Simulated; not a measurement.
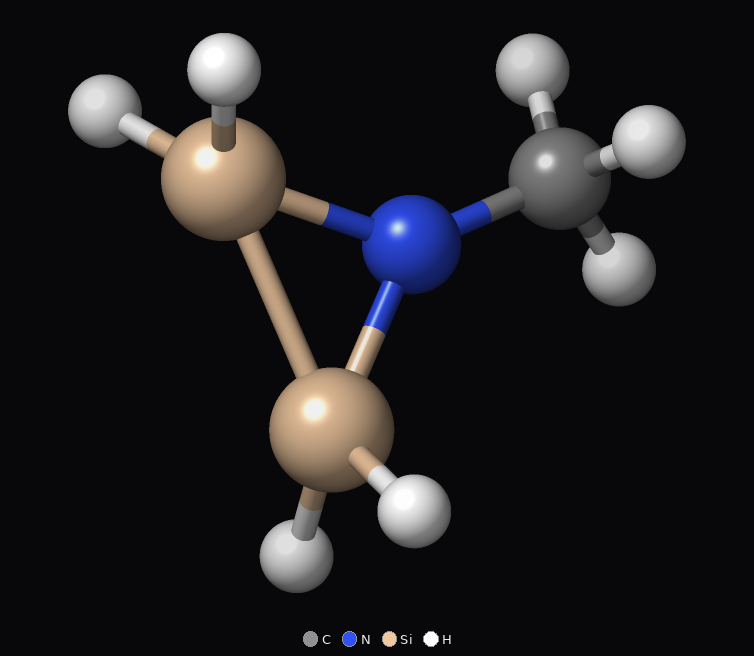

A ball-and-stick model of a molecule. Every bond is drawn as one stick, whatever its order.

Identify the structure.

The molecule is CH₇NSi₂. Its SMILES string is `CN1[SiH2][SiH2]1`. Independent rings (smallest set): 1 of 3 members. Among its groups: Si–H bond, Si–N bond. This geometry has Cs symmetry. Coordination, clear cases only: 1 C tetrahedral.

More results for the same structure follow; atom numbers are the same in all pictures, views and colours differ. Computed geometry: PBE0-D4/def2-TZVP optimisation.

Geometry

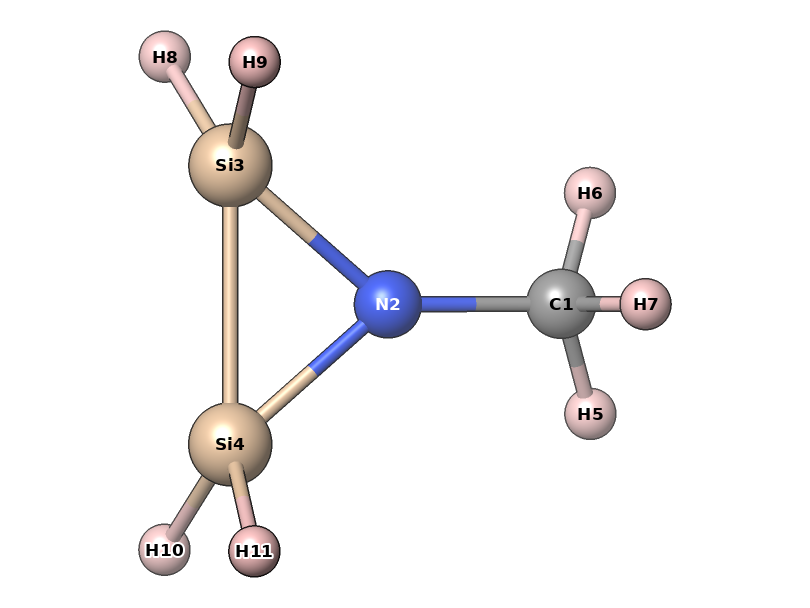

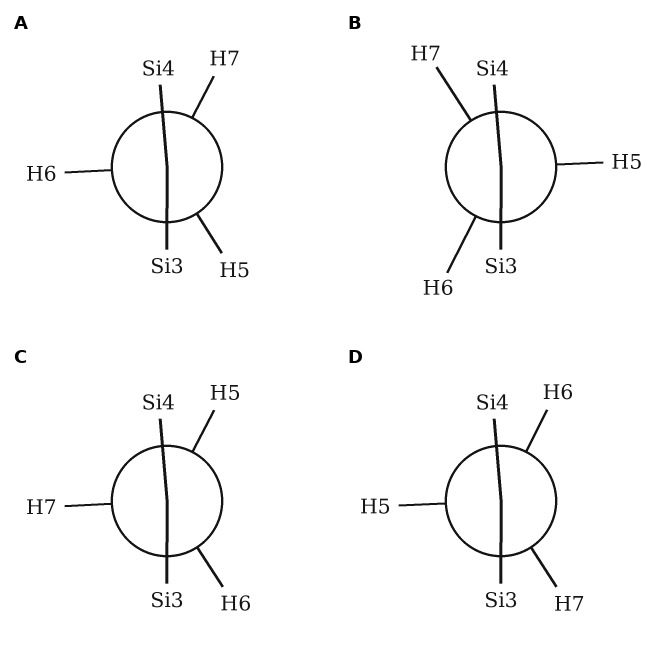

Distant atoms are faded towards the background colour. Bonds that would overlap in a projection are set slightly apart.

> Which Newman projection shows the view along N2–C1, with N2 in front?

C. The torsion angle Si3–N2–C1–H5 is −153°, antiperiplanar (anti).

Vibrations

Harmonic vibrations computed with RKS PBE0-D4/def2-TZVP at a stationary point of the same level.

> How many vibrational modes are there, and where do they lie?

27 modes: 35, 166, 248, 427, 449, 505, 581, 630, 656, 659, 788, 790, 981, 981, 1132, 1170, 1289, 1453, 1487, 1498, 2190, 2196, 2198, 2203, 3018, 3079, 3101 cm⁻¹.

Charges

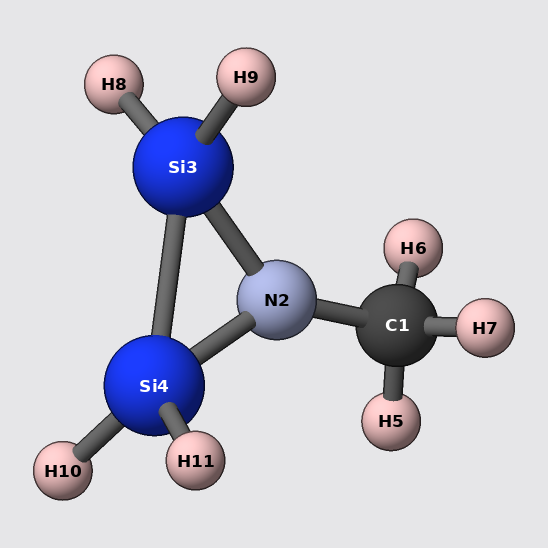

The questions are on Mulliken charges. Properties computed with RKS r2SCAN-D4/def2-TZVPP.

> Which atom carries the highest charge (most positive or least negative)?

Si3, Si4 (0.28 e).

> And the lowest?

N2 (−0.34 e).

Give the Mulliken charges atom by atom.

| atom | value (e) |
| --- | --- |
| C1 | −0.06 |
| N2 | −0.34 |
| Si3 | 0.28 |
| Si4 | 0.28 |
| H5 | 0.05 |
| H6 | 0.05 |
| H7 | 0.06 |
| H8 | −0.08 |
| H9 | −0.08 |
| H10 | −0.08 |
| H11 | −0.08 |

Levels of theory compared

Program: an electronic-structure code.

Tabulate HOMO–LUMO gap (eV) at these levels: B3LYP-D4/def2-TZVPP; BLYP-D4/def2-TZVPP; CAM-B3LYP-D4/def2-TZVPP; PBE0-D4/def2-SVP; SPW92 (LDA)/def2-TZVPP; ωB97M-V/def2-SVP.

| level | HOMO–LUMO gap (eV) |
| --- | --- |
| B3LYP-D4/def2-TZVPP | 6.09 |
| BLYP-D4/def2-TZVPP | 4.44 |
| CAM-B3LYP-D4/def2-TZVPP | 8.82 |
| PBE0-D4/def2-SVP | 6.65 |
| SPW92 (LDA)/def2-TZVPP | 4.32 |
| ωB97M-V/def2-SVP | 10.72 |

Mulliken values depend strongly on the basis set and can even reverse the polarity of a bond.

Run times: 9 timed runs behind this (inputs of 11 atoms) took 1.6 s to 3.5 min of wall time each (median 7 s), on 2 threads of Arm Neoverse V1. For example: PBE0-D4/def2-SVP single point, 1.6 s; BLYP-D4/def2-TZVPP single point, 3.3 s; wB97M-V/def2-SVP single point, 7 s; B3LYP-D4/def2-TZVPP single point, 7.5 s; PBE0-D4/def2-TZVP relaxation, 41 s; PBE0-D4/def2-TZVP vibrational analysis, 3.5 min. Launch command: `dft run in.yaml --threads 2 --pin off --events-out ev --progress --plain --max-ram 4352MiB`. The times give a sense of scale, and aren't a controlled comparison. The hosts were shared, so the times are rough. The program was a development build.
